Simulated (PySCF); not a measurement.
# C3H6F3PSi (SMILES FC(F)(F)P1C[C@H]1[SiH3]): what the fields show

```yaml
atoms:
  - { symbol: F, position_ang: [2.1912, -0.1054, 1.2690] }
  - { symbol: C, position_ang: [2.2745, -0.3650, -0.0452] }
  - { symbol: F, position_ang: [2.5823, -1.6678, -0.1546] }
  - { symbol: F, position_ang: [3.3336, 0.3225, -0.5010] }
  - { symbol: P, position_ang: [0.7302, 0.0301, -1.0823] }
  - { symbol: C, position_ang: [-0.0013, 1.2778, 0.0482] }
  - { symbol: C, position_ang: [-0.5207, -0.1141, 0.2711] }
  - { symbol: Si, position_ang: [-2.2899, -0.5495, -0.2487] }
  - { symbol: H, position_ang: [0.6437, 1.7265, 0.7938] }
  - { symbol: H, position_ang: [-0.6630, 1.9870, -0.4319] }
  - { symbol: H, position_ang: [-0.1573, -0.6142, 1.1631] }
  - { symbol: H, position_ang: [-3.1749, -0.0752, 0.8172] }
  - { symbol: H, position_ang: [-2.5686, 0.1444, -1.5062] }
  - { symbol: H, position_ang: [-2.3805, -1.9975, -0.4149] }
```

Geometry: GFN2-xTB.

These are results of PySCF 2.14.0, PBE0/pcSseg-1, SCF density, gas phase, non-relativistic, not measurements.

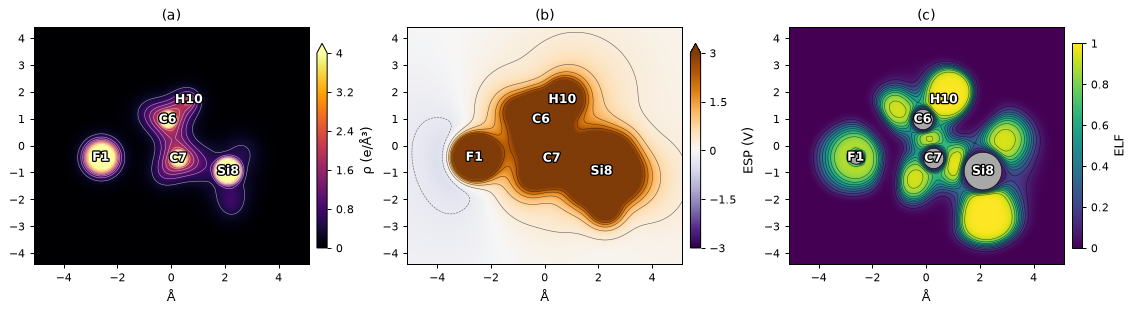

Figure 1. (a) electron density; (b) molecular electrostatic potential; (c) electron localisation function on the plane of atoms C7, C6 and H10. Grey discs cover the atomic cores in the ELF map.

**What do the fields say about this system?**

- The plane passes through F, C, Si and H nuclei.
- C–C (1.50 Å): ρ is about 1.6 e/Å³ halfway; the ELF peaks at about 0.90 between the atoms: localised, covalent bonding.
- C–Si (1.89 Å): ρ at the midpoint is about 0.91 e/Å³; the ELF peaks at about 0.95 between the atoms, as expected for localised, covalent bonding.
- C–H (1.08 Å): ρ at the midpoint is about 2 e/Å³; the ELF climbs to about 1 towards the hydrogen, as it does in any bond to H; an ordinary covalent bond to hydrogen.
- The ELF also peaks beside F1, away from the bonds: lone-pair regions.
- In this plane, outside the dense part of the molecule, the potential is most negative (−0.5 V) near F1.

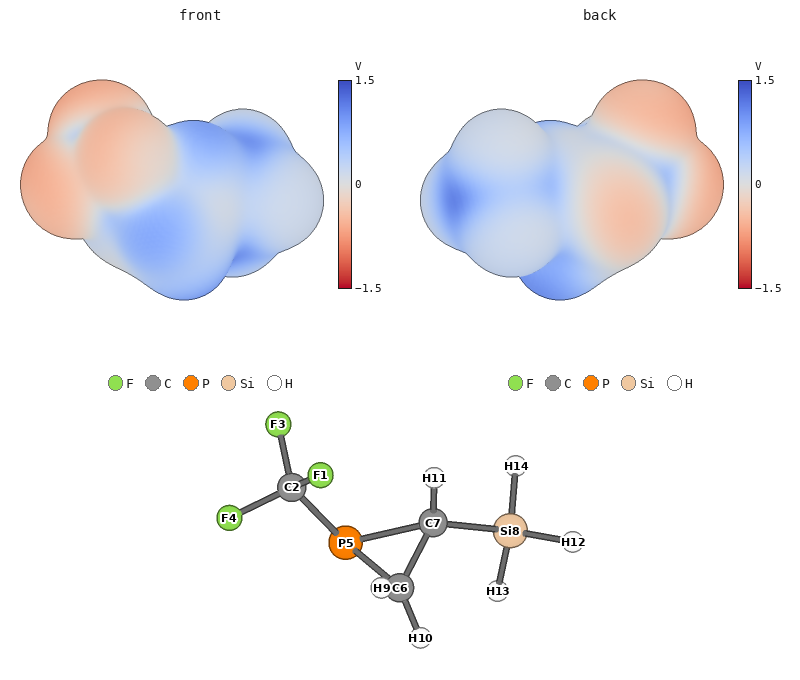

Figure 2. The electrostatic potential painted on the density surface at 0.001 e/bohr³, seen from the front and from behind; the colour scale runs from red (negative) to blue (positive). The bare structure is drawn below in the same view.

**Describe the electrostatic potential map.**

The most negative region (about −0.6 V) lies over F3 and F4, the most positive (about +1.0 V) over Si8.

**What dipole moment does the calculation give?**

Its dipole moment is 2.32 D.

Run time: the PBE0/pcSseg-1 NMR shielding run behind this (14 atoms in its input) took 88 s of wall time on one thread (processor not recorded).
